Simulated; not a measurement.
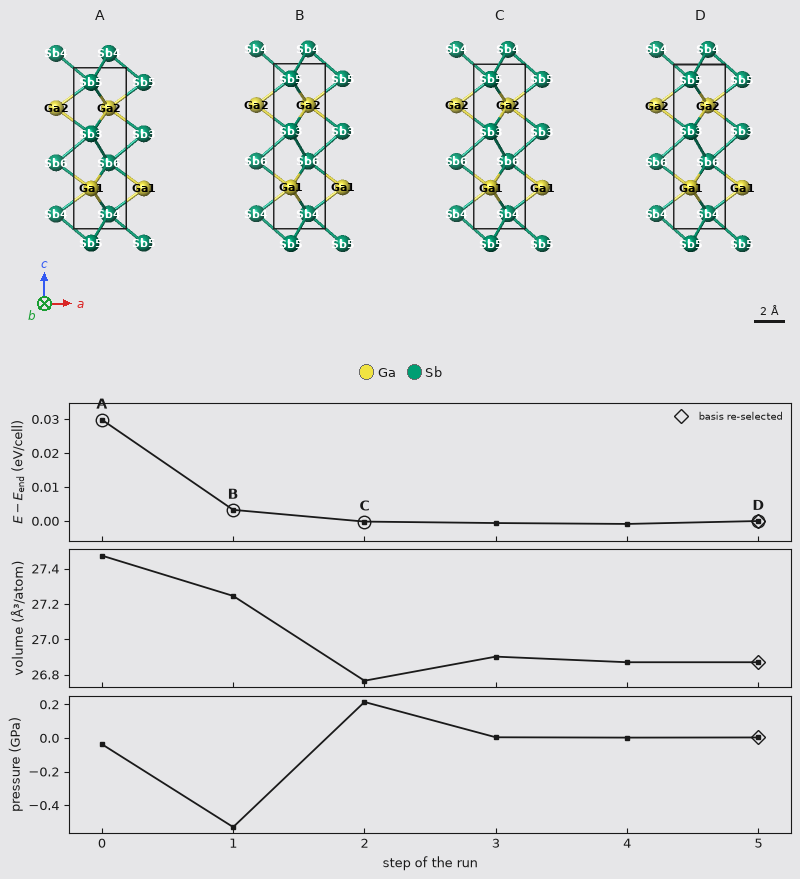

Frames of a relaxation of crystalline GaSb$_{2}$ (built on the 2H molybdenite_194 type), marked on the history of the run. Style: ball-and-stick. Shown: the cell of the calculation, along the b axis.

Case: 2H molybdenite type (P6_3/mmc, No. 194).

Method: DFT PBE, scalar-relativistic, plane waves, PAW.

Input file:
```yaml
crystal:
  lattice:
    - [4.1597421214, 0.0, 0.0]
    - [-2.0798710607, 3.6024423503, 0.0]
    - [0.0, 0.0, 11.0003449797]
  atoms:
    - { symbol: Ga, position: [0.3333333333, 0.6666666667, 0.25] }
    - { symbol: Ga, position: [0.6666666667, 0.3333333333, 0.75] }
    - { symbol: Sb, position: [0.3333333333, 0.6666666667, 0.5901617178] }
    - { symbol: Sb, position: [0.6666666667, 0.3333333333, 0.0901617178] }
    - { symbol: Sb, position: [0.3333333333, 0.6666666667, 0.9098382822] }
    - { symbol: Sb, position: [0.6666666667, 0.3333333333, 0.4098382822] }
basis:
  ecutwfc: 420
kpoints:
  mp_grid: { grid: [12, 12, 4] }
hamiltonian:
  xc: pbe
scf:
  occupations: { method: gaussian, width: 0.1 }
output:
  forces: true
  stress: true
  eigenvalues: true
  write_density: true
  write_potential: true
  elf: true
  volumetric_format: npy
relax:
  adjacent_minimum: "off"
  f_tol: 0.01
  max_steps: 80
  cell: { stress_tol: 0.05 }
```

Run as
```bash
dft run input.yaml --threads 1 --pin off --max-ram 2560MiB --backend cpu --events-out ev --progress --plain --runs-dir out
```

Q: Describe the path.

A: The largest moves relative to the cell, 0.019 Å, are those of Sb3, Sb4, Sb5 and Sb6. Sb5 goes along −c. Ga stays in place. Cell: a = b 4.160 → 4.071 Å (−2.1 %), c 11.000 → 11.235 Å (+2.1 %). Volume −2.2 %. Near-neighbour distances that change, for instance: Ga1–Sb4 2.976 → 2.946 Å, Sb3–Sb6 3.115 → 3.127 Å. Among the angles between lasting bonds that change: Ga2–Sb3–Sb6 75.8° → 78.4°, Sb6–Sb3–Sb6 83.8° → 81.2°. The space group stays P6_3/mmc (No. 194). Over 4 accepted moves (5 points after the start) the energy falls by 29.9 meV per cell of the calculation. The largest force component goes from 0.021 to 0.0029 eV/Å. Pressure: −0.04 GPa at the start and 0.00 GPa at the end. The SCF was repeated once at an unchanged geometry on a basis and grid sized afresh for the cell, which shifted the energy by 0.9 meV per cell of the calculation at most. The run took 2.8 min on 1 thread of Intel(R) Xeon(R) Platinum 8375C CPU @ 2.90GHz (Ice Lake), on a shared host, peak memory 0.71 GiB. Energy changes below include the shifts from bases selected anew. From step 0 to 1: volume −0.8 %, energy −26.6 meV per cell of the calculation. From step 1 to 2: volume −1.8 %, energy −3.5 meV per cell of the calculation. From step 2 to 5: volume +0.4 %, energy +0.2 meV per cell of the calculation.
